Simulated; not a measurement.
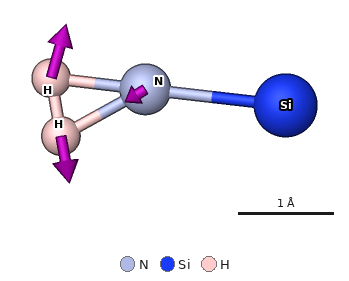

This is a relaxation of SiNH$_{2}$ (charge +1). The starting structure is drawn; purple arrows show the displacements, at their true length. The two geometries are superimposed by the best rigid fit.

A ball-and-stick model, seen face on.

These are results of RKS PBE-D4/def2-SVP, not measurements. (force threshold 0.03 eV/Å; at most 250 steps)

**Describe the change and its energy.**

An H atom moves most after the best rigid fit: 0.60 Å. By element the largest moves are H 0.60 Å, N 0.26 Å, Si 0.07 Å. Near-neighbour distances that change, for instance: H–H 0.619 → 1.693 Å, N–Si 1.498 → 1.680 Å, H–N 1.006 → 1.036 Å. Bonds break: H–H (0.62 → 1.69 Å). Bond angles that change, for instance: H–N–H 35.6° → 109.5°, Si–N–H 179.7° → 125.4°, Si–N–H 144.7° → 125.1°. Over 7 geometry steps the energy falls by 130.9 kcal/mol. Largest force component: 16 eV/Å at the start, 0.0076 eV/Å at the end.

Cost: the run behind this (4 atoms in its input) took 3.7 s on 2 threads of Arm Neoverse V1. Command: `dft run in.yaml --threads 2 --pin off --events-out ev --progress --plain --max-ram 4352MiB`. The host was shared, and the program was a development build.
